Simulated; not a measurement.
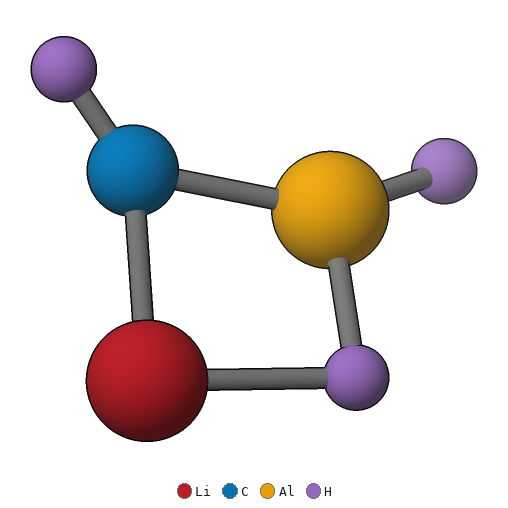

State: neutral, doublet. The computed structure is the end point of a PBE-D4/def2-SVP optimisation. No frequency run is at hand to confirm it as a minimum. Level of theory: UKS PBE-D4/def2-SVP.

### Give the dipole moment at this level.

3.78 D.

### Estimate the ⟨S²⟩ of the determinant.

0.753.

Run time: the run behind this (6 atoms in its input) needed 25 s of wall time on 2 threads of Arm Neoverse V2. The host was shared, so the time is rough. The program was a development build.
